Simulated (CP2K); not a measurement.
**One shape, several levels: CH4BFOSi (SMILES O=CB[SiH2]F)**

Aim: a comparison of 3 runs (AM1, GFN2-xTB, GFN1-xTB) of CH4BFOSi. 

The results are computed with CP2K 2026.2.

2 further runs of the same task are left out: 2 set aside as unsound or not needed.

### Step 1. The structure to begin with

CH4BFOSi: 9 atoms, total charge 0, spin state singlet. As SMILES, `O=CB[SiH2]F`. One bond was lengthened or shortened from a relaxed shape.

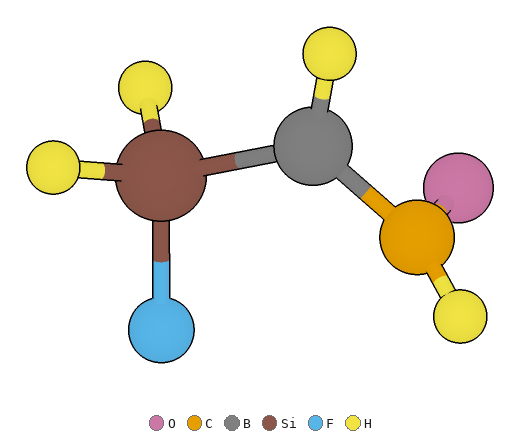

Viewed from a chosen angle; oxygen pink, carbon amber, boron grey, silicon brown, fluorine blue, hydrogen yellow.

### Step 2. A single-point energy at AM1 (run 1)

Contents of run.inp:

```
&GLOBAL
  PROJECT_NAME run
  RUN_TYPE ENERGY
  PRINT_LEVEL MEDIUM
&END GLOBAL

&FORCE_EVAL
  METHOD Quickstep
  &DFT
    &QS
      METHOD AM1
      EPS_DEFAULT 1.0E-10
      &SE
        &COULOMB
          CUTOFF [angstrom] 50
          RC_RANGE [angstrom] 0
        &END COULOMB
        &EXCHANGE
          CUTOFF [angstrom] 50
          RC_RANGE [angstrom] 0
        &END EXCHANGE
      &END SE
    &END QS
    &POISSON
      PERIODIC NONE
      POISSON_SOLVER ANALYTIC
    &END POISSON
    &SCF
      SCF_GUESS ATOMIC
      EPS_SCF 1.0E-07
      MAX_SCF 80
      ADDED_MOS 4
      &DIAGONALIZATION
        ALGORITHM STANDARD
      &END DIAGONALIZATION
      &MIXING
        METHOD DIRECT_P_MIXING
        ALPHA 0.4
      &END MIXING
    &END SCF
    &PRINT
      &MOMENTS
        PERIODIC F
        REFERENCE COM
        MAX_MOMENT 1
      &END MOMENTS
      &MO ON
        ENERGIES T
        OCCUPATION_NUMBERS T
        NDIGITS 6
        &EACH
          QS_SCF 0
        &END EACH
        ADD_LAST NUMERIC
      &END MO
      &HIRSHFELD OFF
      &END HIRSHFELD
    &END PRINT
  &END DFT
  &SUBSYS
    &CELL
      ABC 13.2 14.9 13.7
      PERIODIC NONE
    &END CELL
    &COORD
      O      5.782806     8.136950     8.697850
      C      6.444006     8.798650     7.904450
      B      7.200406     7.545250     7.489850
      Si     6.495106     6.348950     6.049050
      F      5.018994     7.106096     5.227160
      H      6.309906     9.881550     7.772550
      H      8.181006     7.271650     8.115750
      H      7.536306     6.153950     5.002150
      H      6.078106     5.018450     6.563150
    &END COORD
  &END SUBSYS
&END FORCE_EVAL
```

Command:

```bash
$ OMP_NUM_THREADS=1 cp2k.psmp -i run.inp > run.out 2>&1
```

Standard output:

```text
CP2K| version string:                                       CP2K version 2026.2
[...]
 GLOBAL| Method name                                                        CP2K
[...]
 GLOBAL| Run type                                                         ENERGY
[...]
                             - Atoms:                                          9
[...]
                             - Spherical basis functions:                     24
[...]
 Number of electrons:                                                         28
[...]
     1 P_Mix/Diag. 0.40E+00    0.0     0.72553501       -36.0301915245 -3.60E+01
[...]
    23 DIIS/Diag.  0.45E-07    0.0     0.00000007       -41.9184931056 -4.97E-14
  *** SCF run converged in    23 steps ***
  Core-core repulsion energy [eV]:                           1727.57393171538729
  Core Hamiltonian energy [eV]:                             -1855.41703337716103
  Two-electron integral energy [eV]:                        -2025.63420984565869
  Electronic energy [eV]:                                   -2868.23413829999026
  Total energy [eV]:                                        -1140.66020658460320
  Atomic reference energy [eV]:                              1137.94514241574120
  Heat of formation [kcal/mol]:                               -62.61087209336039
[...]
 SE_DIPOLE| Moment [Debye]         -2.59994160      -0.51847312      -0.03078212
 SE_DIPOLE| Derivative [a.u.]       0.00000000       0.00000000       0.00000000
 ENERGY| Total FORCE_EVAL ( QS ) energy [hartree]            -41.918493105589448
[...]
```

Wall time 0.24 s (1 thread of Arm Neoverse V2, shared host).

### Step 3. A single-point energy at GFN2-xTB (run 2)

Contents of job.inp:

```
&GLOBAL
  PROJECT_NAME job
  RUN_TYPE ENERGY
  PRINT_LEVEL MEDIUM
&END GLOBAL

&FORCE_EVAL
  METHOD QUICKSTEP
  &DFT
    CHARGE 0
    MULTIPLICITY 1
    &QS
      METHOD XTB
      EPS_DEFAULT 1.0E-10
      &XTB
        GFN_TYPE TBLITE
        &TBLITE
          METHOD GFN2
        &END TBLITE
        CHECK_ATOMIC_CHARGES F
      &END XTB
    &END QS
    &POISSON
      PERIODIC NONE
      POISSON_SOLVER ANALYTIC
    &END POISSON
    &SCF
      SCF_GUESS ATOMIC
      EPS_SCF 1.0E-07
      MAX_SCF 150
      ADDED_MOS 8
      &DIAGONALIZATION
        ALGORITHM STANDARD
      &END DIAGONALIZATION
      &MIXING
        METHOD DIRECT_P_MIXING
        ALPHA 0.4
      &END MIXING
      &SMEAR ON
        METHOD FERMI_DIRAC
        ELECTRONIC_TEMPERATURE [K] 300
      &END SMEAR
    &END SCF
    &PRINT
      &MOMENTS
        PERIODIC F
        REFERENCE COM
        MAX_MOMENT 1
      &END MOMENTS
      &MO ON
        ENERGIES T
        OCCUPATION_NUMBERS T
        NDIGITS 6
        &EACH
          QS_SCF 0
        &END EACH
        ADD_LAST NUMERIC
      &END MO
      &HIRSHFELD OFF
      &END HIRSHFELD
    &END PRINT
  &END DFT
  &SUBSYS
    &CELL
      ABC [angstrom] 19.2 20.9 19.7
      PERIODIC NONE
    &END CELL
    &COORD
      UNIT bohr
      O     -1.1281419     1.2881394     3.4222751
      C      0.1213450     2.5385711     1.9229664
      B      1.5507338     0.1699884     1.1394860
      Si     0.2179100    -2.0906909    -1.5832314
      F     -2.5715393    -0.6598924    -3.1363784
      H     -0.1320673     4.5849556     1.6737115
      H      3.4037993    -0.3470406     2.3222655
      H      2.1854928    -2.4591875    -3.5615857
      H     -0.5701058    -4.6049715    -0.6117232
    &END COORD
    &TOPOLOGY
      &CENTER_COORDINATES
      &END CENTER_COORDINATES
    &END TOPOLOGY
  &END SUBSYS
&END FORCE_EVAL
```

Command:

```bash
$ OMP_NUM_THREADS=1 cp2k.psmp job.inp > job.out
```

Standard output:

```text
CP2K| version string:                                       CP2K version 2026.2
[...]
 GLOBAL| Method name                                                        CP2K
[...]
 GLOBAL| Run type                                                         ENERGY
[...]
                             - Atoms:                                          9
[...]
                             - Spherical basis functions:                     29
[...]
 Number of electrons:                                                         28
[...]
  *** SCF run converged in    22 steps ***
[...]
  Fermi energy:                                                -0.32621498423203
[...]
 TB_DIPOLE| Moment [Debye]          3.24184283      -0.30905419       0.02441303
 TB_DIPOLE| Derivative [a.u.]       0.00000000       0.00000000       0.00000000
[...]
 ENERGY| Total FORCE_EVAL ( QS ) energy [hartree]            -15.923750162895153
[...]
```

Wall time 0.26 s (1 thread of Arm Neoverse V2, shared host).

### Step 4. A single-point energy at GFN1-xTB (run 3)

Contents of molecule.xyz:

```xyz
9

O     -0.596987     0.681654     1.810990
C      0.064213     1.343354     1.017590
B      0.820613     0.089954     0.602990
Si     0.115313    -1.106346    -0.837810
F     -1.360800    -0.349200    -1.659700
H     -0.069887     2.426254     0.885690
H      1.801213    -0.183646     1.228890
H      1.156513    -1.301346    -1.884710
H     -0.301687    -2.436846    -0.323710
```

Contents of gas.inp:

```
&GLOBAL
 PROJECT gas
 RUN_TYPE ENERGY
 PRINT_LEVEL MEDIUM
&END GLOBAL
&FORCE_EVAL
 METHOD QS
 &DFT
  &QS
   METHOD XTB
   EPS_DEFAULT 1.0E-10
   &XTB
    GFN_TYPE TBLITE
    &TBLITE
     METHOD GFN1
    &END TBLITE
    CHECK_ATOMIC_CHARGES F
   &END XTB
  &END QS
  &POISSON
   PERIODIC NONE
   POISSON_SOLVER ANALYTIC
  &END POISSON
  &SCF
   SCF_GUESS ATOMIC
   EPS_SCF 1.0E-07
   MAX_SCF 150
   ADDED_MOS 8
   &DIAGONALIZATION
    ALGORITHM STANDARD
   &END DIAGONALIZATION
   &MIXING
    METHOD DIRECT_P_MIXING
    ALPHA 0.4
   &END MIXING
   &SMEAR ON
    METHOD FERMI_DIRAC
    ELECTRONIC_TEMPERATURE [K] 300
   &END SMEAR
  &END SCF
  &PRINT
   &MOMENTS
    PERIODIC F
    REFERENCE COM
    MAX_MOMENT 1
   &END MOMENTS
   &MO ON
    ENERGIES T
    OCCUPATION_NUMBERS T
    NDIGITS 6
    &EACH
     QS_SCF 0
    &END EACH
    ADD_LAST NUMERIC
   &END MO
   &HIRSHFELD OFF
   &END HIRSHFELD
  &END PRINT
 &END DFT
 &SUBSYS
  &CELL
   ABC 13.2 14.9 13.7
   PERIODIC NONE
  &END CELL
  &TOPOLOGY
   COORD_FILE_NAME molecule.xyz
   COORD_FILE_FORMAT XYZ
   &CENTER_COORDINATES
   &END CENTER_COORDINATES
  &END TOPOLOGY
 &END SUBSYS
&END FORCE_EVAL
```

Command:

```bash
$ OMP_NUM_THREADS=1 cp2k.psmp -i gas.inp > gas.out 2>&1
```

Standard output:

```text
CP2K| version string:                                       CP2K version 2026.2
[...]
 GLOBAL| Method name                                                        CP2K
[...]
 GLOBAL| Run type                                                         ENERGY
[...]
                             - Atoms:                                          9
[...]
                             - Spherical basis functions:                     33
[...]
 Number of electrons:                                                         28
[...]
  *** SCF run converged in    17 steps ***
[...]
  Fermi energy:                                                -0.34596770362046
[...]
 TB_DIPOLE| Moment [Debye]          3.34511858       0.55385308      -0.38821524
 TB_DIPOLE| Derivative [a.u.]       0.00000000       0.00000000       0.00000000
[...]
 ENERGY| Total FORCE_EVAL ( QS ) energy [hartree]            -17.368199620477430
[...]
```

Run time: 0.24 s. Hardware: 1 thread of Arm Neoverse V2, shared host.

### Step 5. The series

| run | level | iteration cap | cell | energy (Eh) | dipole moment (D) | HOMO energy (eV) | LUMO energy (eV) | wall time |
| --- | --- | --- | --- | --- | --- | --- | --- | --- |
| 1 | AM1 | 80 | (13.2, 14.9, 13.7) | -41.918493 | 2.65 | -10.41 | -0.02 | 0.24 s |
| 2 | GFN2-xTB | 150 | (19.2, 20.9, 19.7) | -15.923750 | 3.26 | -10.84 | -7.98 | 0.26 s |
| 3 | GFN1-xTB | 150 | (13.2, 14.9, 13.7) | -17.368200 | 3.41 | -11.77 | -8.52 | 0.24 s |

### Step 6. Outcome

| quantity | value |
| --- | --- |
| run 3: total energy | -17.36820 Eh |
| run 3: dipole moment (from atomic charges alone) | 3.41 D |
| run 3: HOMO energy | -11.77 eV |
| run 3: LUMO energy | -8.52 eV |
| run 3: HOMO–LUMO gap | 3.25 eV |
| run 3: dispersion energy | -6.84 kJ/mol |

**Reading.** The dipole moment (its size) runs from 2.65 D (AM1) to 3.41 D (GFN1-xTB). Some of these are taken from atomic charges alone. The HOMO–LUMO gap runs from 2.86 eV (GFN2-xTB) to 10.39 eV (AM1). Force-field and semi-empirical energies have zeros of their own, so their totals don't compare. All runs together took 0.74 s, the longest 0.26 s.
